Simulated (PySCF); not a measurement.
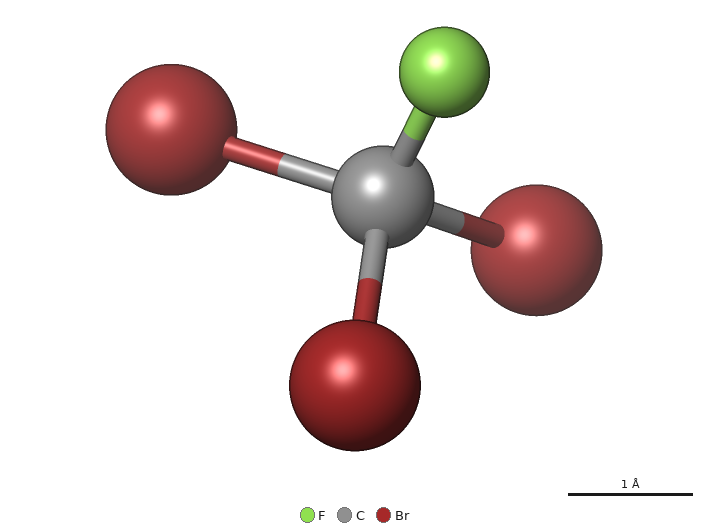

Figure drawn from computed geometries.

Ball-and-stick drawing of a structure.

Identify the structure.

It has 5 atoms: 1 carbon, 3 bromine and 1 fluorine (CBr3F). SMILES: `FC(Br)(Br)Br`. Among its groups: C–F bond, C–Br bond. The point group is C3v. Coordination: 1 C tetrahedral.

Timing: the PBE0-D3(BJ)/def2-SVP geometry optimisation behind this (5 atoms in its input) needed 86 s of wall time on one thread (processor not recorded).
